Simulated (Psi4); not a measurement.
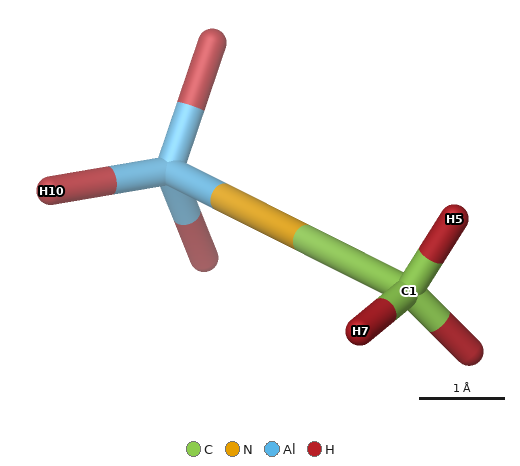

The structure (stick view, seen at a tilt; atoms are numbered from 1 in the order of the input). Sticks mark near contacts.

## C2H6AlN: energy and gradient calculation (part 1 of 2)

System: C2H6AlN, SMILES CC#[N+][AlH3-].
Method: B3LYP/6-31G*, RKS (Psi4 1.11).

The geometry comes from this level: PBE0-D4/def2-TZVP.

What the program printed
```
Psi4 1.11 release

gradient() will perform analytic gradient computation.

   => Loading Basis Set <=

    Name: 6-31G*
    Role: ORBITAL
    Keyword: BASIS

         ---------------------------------------------------------
                                   SCF
                              RKS Reference
                        1 Threads,   2098 MiB Core
         ---------------------------------------------------------

  ==> Geometry <==

    Molecular point group: c1
    Full point group: C1

    Geometry (in Bohr), charge = 0, multiplicity = 1:

       Center              X                  Y                   Z               Mass
    ------------   -----------------  -----------------  -----------------  -----------------
         C           -2.318405235319     3.567079740628    -2.800437779012    12.000000000000
         C           -1.080634625319     1.656944580628    -1.303396749012    12.000000000000
         N           -0.098354985319     0.142896010628    -0.115892849012    14.003074004430
         AL           1.648318874681    -2.530310569372     1.989073080988    26.981538530000
         H           -3.262134465319     4.916722140628    -1.559643609012     1.007825032230
         H           -3.714723875319     2.684199700628    -4.034617919012     1.007825032230
         H           -0.923031465319     4.558619040628    -3.950147159012     1.007825032230
         H            0.587237654681    -5.003584119372     0.610895820988     1.007825032230
         H            0.498231554681    -1.840182589372     4.699129310988     1.007825032230
         H            4.523915114681    -1.761192039372     1.456737230988     1.007825032230

  Running in c1 symmetry.

  Rotational constants: A =      1.57019  B =      0.06664  C =      0.06664 [cm^-1]
  Rotational constants: A =  47073.08944  B =   1997.95666  C =   1997.95173 [MHz]
  Nuclear repulsion =  131.584283595478723

  Charge       = 0
  Multiplicity = 1
  Electrons    = 38
  Nalpha       = 19
  Nbeta        = 19

  ==> Algorithm <==

  SCF Algorithm Type is PK.
  DIIS enabled.
  MOM disabled.
  Fractional occupation disabled.
  Guess Type is SAD.
  Energy threshold   = 1.00e-09
  Density threshold  = 1.00e-08
  Integral threshold = 1.00e-12

  ==> Primary Basis <==

  Basis Set: 6-31G*
    Blend: 6-31G*
    Number of shells: 38
    Number of basis functions: 76
    Number of Cartesian functions: 76
    Spherical Harmonics?: false
    Max angular momentum: 2

  ==> DFT Potential <==

   => LibXC <=

    Version 7.1.2

   => Composite Functional: B3LYP <=

    B3LYP Hyb-GGA Exchange-Correlation Functional

    Deriv               =              1
    GGA                 =           TRUE
    Meta                =          FALSE

    Exchange Hybrid     =           TRUE
    MP2 Hybrid          =          FALSE

   => Exchange Functionals <=

    0.0800   Slater exchange
    0.7200         Becke 88

   => Exact (HF) Exchange <=

    0.2000               HF

   => Correlation Functionals <=

    0.1900   Vosko, Wilk & Nusair (VWN5_RPA)
    0.8100   Lee, Yang & Parr

   => LibXC Density Thresholds  <==

    XC_HYB_GGA_XC_B3LYP:  1.00E-15

   => Molecular Quadrature <=

    Radial Scheme          =       TREUTLER
    Pruning Scheme         =           NONE
    Nuclear Scheme         =       TREUTLER

    Blocking Scheme        =         OCTREE
    BS radius alpha        =              1
    Pruning alpha          =              1
    Radial Points          =             99
    Spherical Points       =            590
    Total Points           =         556600
    Total Blocks           =           3955
    Max Points             =            256
    Max Functions          =             75
    Weights Tolerance      =       1.00E-15

  ==> Integral Setup <==

  Using in-core PK algorithm.
   Calculation information:
      Number of atoms:                  10
      Number of AO shells:              38
      Number of primitives:             96
      Number of atomic orbitals:        76
      Number of basis functions:        76

      Integral cutoff                 1.00e-12
      Number of threads:                 1

  Performing in-core PK
  Using 8564402 doubles for integral storage.
  We computed 234490 shell quartets total.
  Whereas there are 274911 unique shell quartets.

  ==> DiskJK: Disk-Based J/K Matrices <==

    J tasked:                  Yes
    K tasked:                  Yes
    wK tasked:                  No
    Memory [MiB]:              595
    Schwarz Cutoff:          1E-12

  Cached 100.0% of DFT collocation blocks in 0.956 [GiB].

  Minimum eigenvalue in the overlap matrix is 1.0261246385E-03.
  Reciprocal condition number of the overlap matrix is 1.5863579284E-04.
    Using symmetric orthogonalization.

  ==> Pre-Iterations <==

  SCF Guess: Superposition of Atomic Densities via on-the-fly atomic UHF (no occupation information).

   -------------------------
    Irrep   Nso     Nmo
   -------------------------
     A         76      76
   -------------------------
    Total      76      76
   -------------------------

  ==> Iterations <==

                        Total Energy        Delta E     RMS |[F,P]|

   @RKS iter SAD:  -376.15267490611046   -3.76153e+02   0.00000e+00
   @RKS iter   1:  -376.74855175837934   -5.95877e-01   9.18176e-03 ADIIS/DIIS
   @RKS iter   2:  -376.38541038520020    3.63141e-01   1.46391e-02 ADIIS/DIIS
   @RKS iter   3:  -376.95052484162051   -5.65114e-01   3.93058e-03 ADIIS/DIIS
   @RKS iter   4:  -376.99151337800294   -4.09885e-02   7.17067e-04 ADIIS/DIIS
   @RKS iter   5:  -376.99294795376431   -1.43458e-03   1.13631e-04 ADIIS/DIIS
   @RKS iter   6:  -376.99298382609192   -3.58723e-05   3.49219e-05 DIIS
   @RKS iter   7:  -376.99298780820442   -3.98211e-06   6.99246e-06 DIIS
   @RKS iter   8:  -376.99298794459907   -1.36395e-07   1.18503e-06 DIIS
   @RKS iter   9:  -376.99298794819504   -3.59597e-09   2.25640e-07 DIIS
   @RKS iter  10:  -376.99298794834289   -1.47850e-10   2.99495e-08 DIIS
   @RKS iter  11:  -376.99298794834476   -1.87583e-12   2.95559e-09 DIIS
  Energy and wave function converged.

  ==> Post-Iterations <==

   Electrons on quadrature grid:
      Ntotal   =   38.0000000969 ; deviation = 9.694e-08

    Orbital Energies [Eh]
    ---------------------

    Doubly Occupied:

       1A    -55.991886     2A    -14.408183     3A    -10.307105
       4A    -10.279676     5A     -4.080600     6A     -2.637159
       7A     -2.631378     8A     -2.631377     9A     -0.986160
      10A     -0.830123    11A     -0.574057    12A     -0.512515
      13A     -0.512495    14A     -0.510827    15A     -0.403353
      16A     -0.403349    17A     -0.340365    18A     -0.253412
      19A     -0.253398

    Virtual:

      20A     -0.029442    21A     -0.029435    22A      0.026497
      23A      0.061924    24A      0.104268    25A      0.104286
      26A      0.121917    27A      0.121934    28A      0.132049
      29A      0.146168    30A      0.185285    31A      0.247021
      32A      0.247046    33A      0.250569    34A      0.304876
      35A      0.468988    36A      0.469019    37A      0.526818
      38A      0.526825    39A      0.583546    40A      0.583563
      41A      0.587073    42A      0.651106    43A      0.651136
      44A      0.693331    45A      0.760268    46A      0.789687
      47A      0.789734    48A      0.858341    49A      0.906460
      50A      0.906467    51A      1.008922    52A      1.086749
      53A      1.120588    54A      1.120658    55A      1.317330
      56A      1.371324    57A      1.371335    58A      1.439844
      59A      1.446163    60A      1.446187    61A      1.579444
      62A      1.838100    63A      1.838228    64A      1.900389
      65A      1.900600    66A      2.139924    67A      2.169253
      68A      2.169299    69A      2.173158    70A      2.705294
      71A      2.705306    72A      2.876306    73A      3.186476
      74A      3.956207    75A      4.122056    76A      4.602544

    Final Occupation by Irrep:
              A
    DOCC [    19 ]
    NA   [    19 ]
    NB   [    19 ]

  @RKS Final Energy:  -376.99298794834476

   => Energetics <=

    Nuclear Repulsion Energy =            131.5842835954787233
    One-Electron Energy =                -777.7351074872726713
    Two-Electron Energy =                 300.3187153160375260
    DFT Exchange-Correlation Energy =     -31.1608793725883615
    Empirical Dispersion Energy =           0.0000000000000000
    VV10 Nonlocal Energy =                  0.0000000000000000
    Total Energy =                       -376.9929879483447621

Computation Completed

Properties will be evaluated at   0.000000,   0.000000,   0.000000 [a0]

Properties computed using the SCF density matrix

 Multipole Moments:

 ------------------------------------------------------------------------------------
     Multipole            Electronic (a.u.)      Nuclear  (a.u.)        Total (a.u.)
 ------------------------------------------------------------------------------------

 L = 1.  Multiply by 2.5417464519 to convert [e a0] to [Debye]
 Dipole X            :          0.4593128           -1.9450842           -1.4857713
 Dipole Y            :         -0.7221601            3.0049627            2.2828026
 Dipole Z            :          0.5603896           -2.3539534           -1.7935638
 Magnitude           :                                                    3.2612229

 L = 2.  Multiply by 1.3450342976 to convert [e a0^2] to [Debye ang]
 Quadrupole XX       :       -146.3522602          120.9963491          -25.3559111
 Quadrupole XY       :        154.6954927         -156.7216042           -2.0261115
 Quadrupole XZ       :       -121.5283471          123.1197291            1.5913820
 Quadrupole YY       :       -283.4348953          259.8762203          -23.5586749
 Quadrupole YZ       :        186.7667022         -189.2136041           -2.4469019
 Quadrupole ZZ       :       -192.4183237          167.6665253          -24.7517983
 Traceless XX        :         61.0495662          -61.8500158           -0.8004496
 Traceless YY        :        -76.0330689           77.0298554            0.9967865
 Traceless ZZ        :         14.9835027          -15.1798396           -0.1963369

 ------------------------------------------------------------------------------------

  Mayer Bond Indices:

  Irrep: 1 Size: 10 x 10

                 1                   2                   3                   4                   5

    1     0.00000000000000     1.04838670447233     0.00333929707830     0.00395157911051     0.90664894754686
    2     1.04838670447233     0.00000000000000     2.56520768589147     0.02613369951764    -0.00133602468858
    3     0.00333929707830     2.56520768589147     0.00000000000000     0.44247108497207     0.01907470551524
    4     0.00395157911051     0.02613369951764     0.44247108497207     0.00000000000000     0.00034276076994
    5     0.90664894754686    -0.00133602468858     0.01907470551524     0.00034276076994     0.00000000000000
    6     0.90666547266977    -0.00132564417172     0.01907848193396     0.00034081706173    -0.00926295509518
    7     0.90664518271703    -0.00134024417541     0.01907789772160     0.00034368983937    -0.00926240031554
    8     0.00036378574087     0.01297628822370     0.00273997294227     0.93605698740619     0.00024481492797
    9     0.00036475552800     0.01302192117369     0.00275261698701     0.93596711308760     0.00093747830599
   10     0.00036526687838     0.01305423656948     0.00276106513135     0.93590389428867     0.00005573223973

                 6                   7                   8                   9                  10

    1     0.90666547266977     0.90664518271703     0.00036378574087     0.00036475552800     0.00036526687838
    2    -0.00132564417172    -0.00134024417541     0.01297628822370     0.01302192117369     0.01305423656948
    3     0.01907848193396     0.01907789772160     0.00273997294227     0.00275261698701     0.00276106513135
    4     0.00034081706173     0.00034368983937     0.93605698740619     0.93596711308760     0.93590389428867
    5    -0.00926295509518    -0.00926240031554     0.00024481492797     0.00093747830599     0.00005573223973
    6     0.00000000000000    -0.00926433098932     0.00093336259661     0.00005642941847     0.00024628634101
    7    -0.00926433098932     0.00000000000000     0.00005559070173     0.00024440402139     0.00093967582319
    8     0.00093336259661     0.00005559070173     0.00000000000000     0.00653492280642     0.00653705378004
    9     0.00005642941847     0.00024440402139     0.00653492280642     0.00000000000000     0.00654189974160
   10     0.00024628634101     0.00093967582319     0.00653705378004     0.00654189974160     0.00000000000000

  Atomic Valences:
```

The Psi4 run behind this (10 atoms in its input) took 15 s (wall time) on one thread of Intel Xeon 6975P-C (Granite Rapids). Command: `psi4 --qcschema input.json -n 1 --memory 2200MB`. The host was shared with other jobs, which can slow a run.
